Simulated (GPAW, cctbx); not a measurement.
# Bonding in AlIr as X-rays see it

Question: by how much does bonding change the X-ray structure factors of AlIr, and what does a routine refinement make of it?

The structure was built from the caesium chloride structure type, with a starting volume within about 10 % of a database entry's, and then relaxed; it need not be the stable form. All numbers below are calculated.

### 1. Find the equilibrium geometry

The density hangs on the geometry, so cell and atoms are relaxed first, with the symmetry held. The cutoff is set higher than for the density because stress converges slowly with plane waves.

Settings: GPAW 26.7.0, PBE, 570 eV, 6×6×6 k-points, Fermi–Dirac width 0.1 eV, BFGS to 0.03 eV/Å.

```text
cell
1.0
     3.072902964    0.000000000    0.000000000
     0.000000000    3.072902964    0.000000000
     0.000000000    0.000000000    3.072902964
Al Ir
1 1
Direct
0.000000000 0.000000000 0.000000000
0.500000000 0.500000000 0.500000000
```

```console
$ OMP_NUM_THREADS=1 mpirun -n 4 gpaw python run.py > gpaw.log
```

```text
BFGS:    0      -14.865933        0.911823
BFGS:    1      -14.894517        0.568097
BFGS:    2      -14.911193        0.038887
BFGS:    3      -14.911333        0.000045
cell  3.0224 3.0224 3.0224  90.00 90.00 90.00
volume 27.608 A^3, largest force 0.000 eV/A, largest stress 0.00 GPa
```

After 3 steps the volume has changed by -4.9 % and the energy by -0.045 eV; the largest stress left is 0.00 GPa. It took 7 s on 4 cores of Intel(R) Xeon(R) Gold 6455B (Sapphire Rapids) (shared host), peak memory 0.69 GiB.

Relaxed structure: Pm-3m (no. 221), a = 3.0224 Å, b = 3.0224 Å, c = 3.0224 Å, α = 90.00°, β = 90.00°, γ = 90.00°.

```
atom  mult.    x    y    z
 Ir1      1  1/2  1/2  1/2
 Al1      1    0    0    0
```

### 2. The all-electron density

X-rays see the whole electron density, so the PAW density is rebuilt with its core regions. Subtracting spherical free atoms from the same code cancels the cores and leaves the deformation density Δρ, the part due to bonding.

Settings: PBE, 450 eV, 8×8×8 k-points, Fermi–Dirac width 0.1 eV; primitive cell of 2 atoms.

```console
$ OMP_NUM_THREADS=1 mpirun -n 4 gpaw python run.py > gpaw.log
```

```text
|iter:   1|       0s |  -14.869816 | +0.38 |       |
|iter:   2|       1s |  -14.875159 | -2.36 | -1.35 |
|iter:   3|       1s |  -14.898202 | -2.15 | -1.38 |
...
|iter:   6|       1s |  -14.906019c| -4.49 | -2.68 |
|iter:   7|       1s |  -14.906017c| -6.76 | -3.99 |
|iter:   8|       1s |  -14.906018c| -7.78c| -4.36c|
```

```text
grid (30, 30, 30)  electrons 90.000  moved by bonding 0.400 e
deformation density beyond 0.5 A of the nuclei: max 0.168, min -0.291 e/A^3
atom        x       y       z   Voronoi charge  moment
Ir1    0.5000  0.5000  0.5000     -0.115       0.00
Al2    0.0000  0.0000  0.0000      0.115       0.00
mean inner potential of superposed free atoms 30.137 V
total magnetic moment 0.000 muB
```

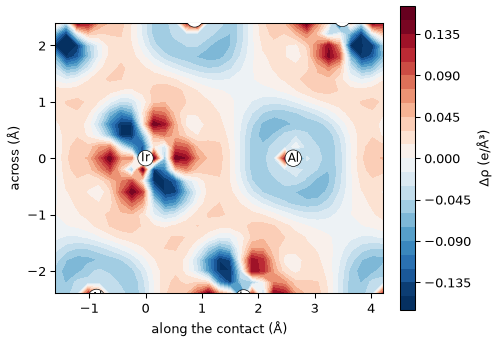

Deformation density in a plane through the shortest contact of the Ir atom at the origin; red gains electrons, blue loses them.

Ir gains most (-0.12 e) and Al loses most (+0.12 e), as electronegativity suggests. Along the shortest contact from the Ir atom at the map's origin, Ir–Al at 2.62 Å, Δρ is +0.04 e/Å³ at the midpoint and highest, +0.16, 0.57 Å from Ir (points within 0.5 Å of a nucleus left out): little piles up between the atoms, as is usual in a metallic crystal, which this run finds. At the midpoints of other shortest contacts it is +0.03 (Ir–Ir, 3.02 Å) and -0.01 (Al–Al, 3.02 Å) e/Å³. Point values carry grid noise of about 0.01 e/Å³. The run needed 8 iterations, 3.8 s.

### 3. Structure factors

The Fourier components of Δρ, added to those of the free atoms, give the static X-ray structure factors; the Mott–Bethe relation turns them into the Fourier components V of the potential that fast electrons feel.

```text
static structure factors of the conventional cell: F in electrons, V (Mott-Bethe) in volts
   h  k  l      d  |F| table  |F| free   |F| DFT   change   |V| free  |V| DFT  change %
   0  1  0  3.0224    58.144    58.084    58.187    0.103     8.972    8.816     -1.7
   0  1  1  2.1372    71.255    71.172    71.028   -0.144    14.277   14.385      0.8
   1  1  1  1.7450    50.694    50.641    50.634   -0.008     6.753    6.757      0.1
   0  2  0  1.5112    63.188    63.114    63.000   -0.114    10.193   10.236      0.4
   0  2  1  1.3517    46.031    46.013    45.985   -0.027     5.456    5.464      0.2
   1  2  1  1.2339    57.674    57.615    57.684    0.068     8.185    8.168     -0.2
   0  2  2  1.0686    53.439    53.390    53.453    0.063     6.940    6.928     -0.2
   1  2  2  1.0075    40.181    40.171    40.194    0.023     4.015    4.011     -0.1
   0  3  0  1.0075    40.181    40.171    40.032   -0.138     4.015    4.039      0.6
   0  3  1  0.9558    50.014    49.968    49.909   -0.059     6.071    6.080      0.1
   1  3  1  0.9113    38.126    38.107    38.063   -0.045     3.570    3.576      0.2
```

The largest X-ray change is -0.14 e on 011, 0.2 % of |F|. For electrons V goes as (Z − F)/g², so a change of F counts against Z − F, which is small at low angle and wherever the atoms' terms cancel: |V| of 010 moves by -1.7 % (8.97 to 8.82 V) against +0.2 % in |F|. The last three rows still change by up to 0.14 e, so the effect has not died out in this range. The tabulated Hartree–Fock atoms differ from the free DFT atoms by up to 0.08 e, so the choice of reference atom matters too.

### 4. What a spherical-atom refinement makes of it

Routine crystallography fits spherical atoms. To see the bias, intensities are simulated from tabulated atoms plus the DFT change ΔF, so that bonding alone can misfit (1838 reflections of the full sphere, merged to the counts below, to 0.4 Å, 0.5 % proportional noise plus counting noise, assumed isotropic U as listed, Δρ smeared by the mean U) and refined with cctbx over different ranges.

| range | data | R1 | GooF | U Ir1 (true 0.0058) | U Al1 (true 0.0108) | largest shift (Å) | Δρ max, min (e/Å³) |
| --- | --- | --- | --- | --- | --- | --- | --- |
| all data | 71 | 0.0013 | 1.06 | 0.0058 | 0.0107 | 0.0000 | 0.17, -0.23 |
| low resolution, d > 0.84 | 12 | 0.0010 | 1.26 | 0.0058 | 0.0106 | 0.0000 | 0.08, -0.10 |
| high order, d < 0.75 | 56 | 0.0014 | 1.02 | 0.0058 | 0.0107 | 0.0000 | 0.31, -0.18 |
| occupancies free, d > 0.7 | 19 | 0.0012 | 1.24 | 0.0058 | 0.0102 | 0.0000 | 0.10, -0.16 |

With all data GooF is 1.06, so at this noise the bonding hardly shows; the top residual peak, near noise level, lies 1.51 Å from Al and 1.51 Å from Al, between them. No U is off by more than 3 s.u. at low resolution. Symmetry fixes every coordinate, so the shifts are zero by construction. With Ir1 held at 1 and the scale free, the other occupancies refine to Al1 0.994(0.005), within three s.u. of full.

### 5. Answer

Bonding moves 0.40 e in the primitive cell of AlIr and changes the structure factors of the conventional cell in the table above by at most 0.14 e (011, 0.2 %), and among reflections above 2 % of the strongest by up to 0.3 % (030). The shortest bond, Ir–Al, has Δρ = +0.04 e/Å³ at its midpoint, with no localised bond charge. With all data GooF is 1.06, so at this noise the bonding hardly shows. Limits: static density, frozen cores, no spin–orbit coupling.

[Outputs are excerpts: Python notices, other lines and further rows are left out; steps that failed or that the build refused (PBEsol, TPSS) are not shown.]

[Logs are printed without paths, hosts, clocks, repeated set-up lines and the standing remarks that a program may print on its own settings, such as how far it seeks lower states.]
